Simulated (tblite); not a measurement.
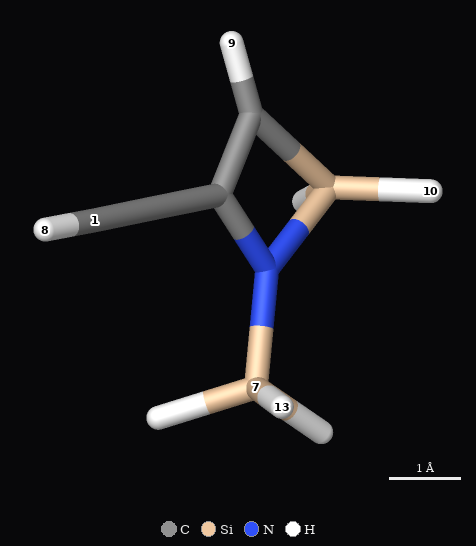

Fig. 1: The input geometry (stick view, seen at a tilt; atoms are numbered from 1 in the order of the input).

## C4H7NSi2: relaxed scan

- system: C4H7NSi2, SMILES C#CC1=C[SiH2]N1[SiH3]
- method: GFN2-xTB relaxed scan under a harmonic restraint, gas phase (tblite 0.8.0)

Input
```
{"job": {"xc": "GFN2-xTB", "basis": "xTB", "coordinate": [["t", [2, 4, 6, 5], 0.3333333333333333], ["t", [4, 6, 2, 5], 0.3333333333333333], ["t", [6, 2, 4, 5], 0.3333333333333333]], "kind": "drive"}, "charge": 0, "multiplicity": 1}
C      1.674385    -3.421429    -1.382078
C      1.316596    -2.450838    -0.769396
C      0.893956    -1.320528    -0.052912
C      1.566216    -0.521883     0.817172
Si     0.013045     0.497979     1.037303
N     -0.401958    -0.802005    -0.132846
Si    -1.698938    -1.397120    -1.091528
H      1.998309    -4.267456    -1.911767
H      2.586489    -0.598101     1.137576
H     -0.083378     1.806872     0.404024
H     -0.769199     0.353086     2.258393
H     -2.016131    -2.778179    -0.709827
H     -1.336686    -1.355968    -2.513281
H     -2.804864    -0.489195    -0.793007
```

The first line tells a small driver script what to run in tblite; the rest is the geometry in Å.

Hardware: 1 CPU thread, shared host.

Launch command:
```bash
OMP_NUM_THREADS=1 python <driver script> task.json out
```

The program's output
```
point  coordinate     E/eV
  0      0.200     -501.82033
  1      0.100     -501.82048
  2      0.000     -501.82036
  3      0.000     -501.82041
  4     -0.100     -501.82028
  5     -0.100     -501.82033
  6     -0.100     -501.82053
  7     -0.200     -501.82053
```

Summary

```csv
quantity,value
outcome,converged
peak memory,0.19 GiB
```

The tblite run behind this (14 atoms in its input) took 0.34 s (wall time) on one thread of Arm Neoverse V2. The machine was shared, so the time is rough.
